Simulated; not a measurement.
## Electronic structure of C2H3ClGaN (SMILES [CH3][Ga]([Cl])[C]#N) in real space

```xyz
8

C    -1.2660   -0.4056    0.2270
Ga    0.6106    0.0714    0.3215
Cl    1.7645   -0.0669    2.1084
C     1.6449    0.7228   -1.1878
N     2.2189    1.1058   -2.1115
H    -1.6329   -0.7273    1.2003
H    -1.4022   -1.2110   -0.4978
H    -1.8458    0.4537   -0.1161
```

Geometry: PBE0-D4/def2-TZVP.

Computed with an electronic-structure code, isolated molecule in a Gaussian basis; Kohn-Sham density functional theory, functional PBE-QIDH.

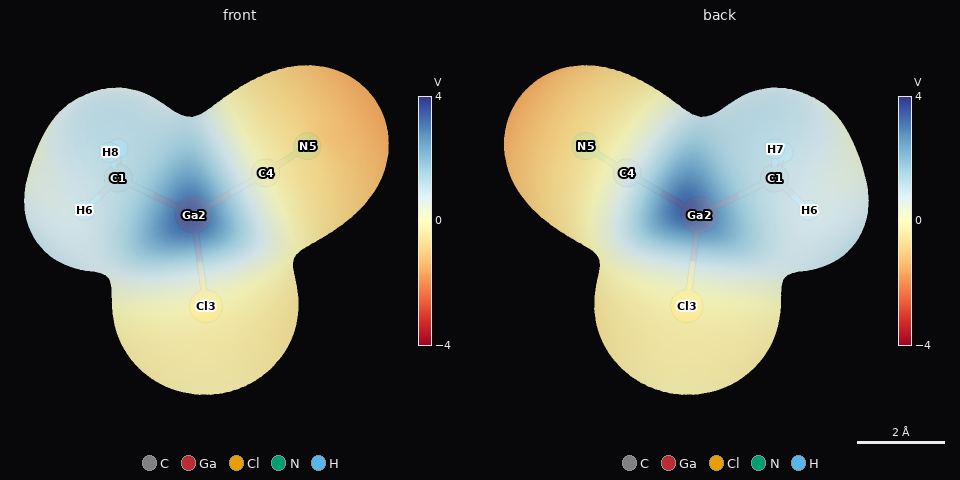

Figure 1. The electrostatic potential painted on the density surface at 0.001 e/bohr³, seen from the front and from behind; the colour scale runs from red (negative) to blue (positive).

> Where is the surface potential most negative and most positive?

The most negative region (about −1.5 V) lies over N5, the most positive (about +3.3 V) over Ga2. N5 is a likely acceptor of a hydrogen bond.

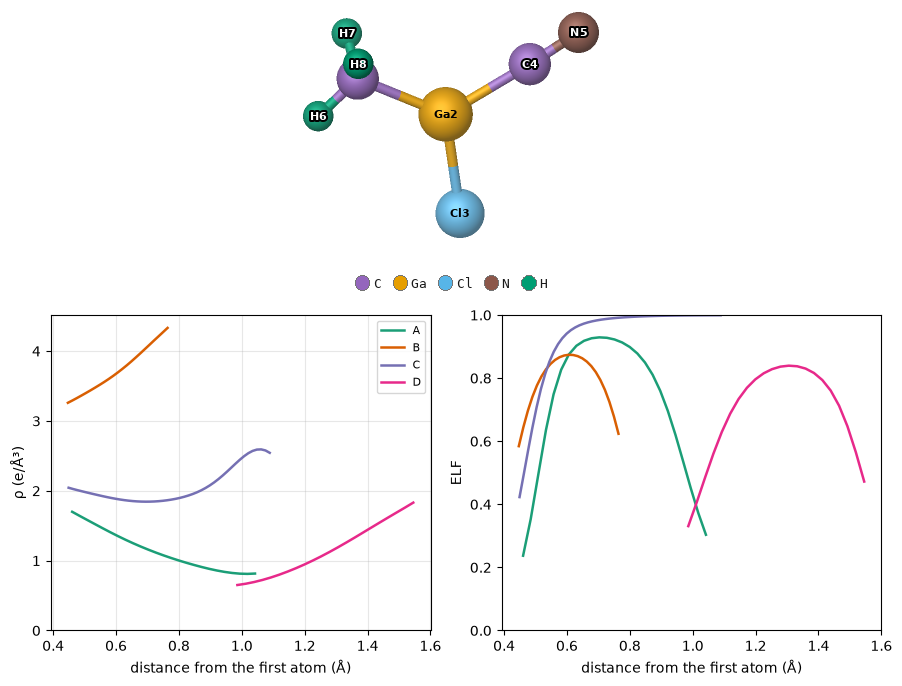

Figure 2. Electron density and electron localisation function along straight lines between neighbouring atoms. The curves leave out the atomic cores. The structure is drawn too.

> Which curve belongs to which contact (C–Ga, C–H, C–N and Ga–Cl)? The first atom named is at distance zero.

Curve A: C–Ga (1.94 Å): ρ at the midpoint is about 0.82 e/Å³; the ELF peaks at about 0.95 in the valence shell of C, 0.7 Å from its nucleus, and is about 0.55 at the midpoint. Curve B: C–N (1.15 Å): the density is about 3.6 e/Å³ at the midpoint; the ELF peaks at about 0.85 between the atoms: a multiple bond. Curve C: C–H (1.09 Å): ρ is about 1.9 e/Å³ halfway; the ELF climbs to about 1 towards the hydrogen, as it does in any bond to H (an ordinary covalent bond to hydrogen). Curve D: Ga–Cl (2.13 Å): ρ at the midpoint is about 0.72 e/Å³; the ELF peaks at about 0.85 in the valence shell of Cl, 0.8 Å from its nucleus, and is about 0.55 at the midpoint.

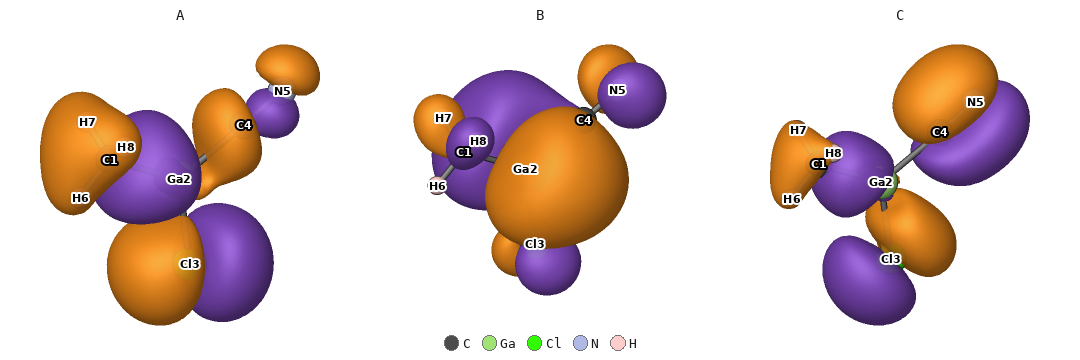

Figure 3. Three frontier orbitals at ±0.06 Å⁻³ᐟ² (orange and purple are the two phases), in no order.

> Order the three orbitals by energy and name them.

C is the HOMO−1 (−11.79 eV). By Hirshfeld shares it lies mainly on Cl3 (about 30 %), N5 (about 30 %), C4 (about 25 %) and Ga2 (about 5 %). A is the HOMO (−11.23 eV). Its weight (Hirshfeld) is mainly on Cl3 (about 50 %), C1 (about 20 %) and Ga2 (about 15 %). B is the LUMO (−0.61 eV). Its weight (Hirshfeld) is mainly on Ga2 (about 60 %), C4 (about 10 %), N5 (about 10 %) and Cl3 (about 10 %).

> What is the HOMO–LUMO gap?

10.62 eV between the orbital energies.

Cost: the run behind this (8 atoms in its input) needed 20 s (wall time) on one thread of Arm Neoverse V2. Command: `dft run input.yaml --threads 1 --pin off --max-ram 2610MiB --events-out events.jsonl --progress --plain --runs-dir runs`. The host was shared, so the time is rough. The program was a development build.
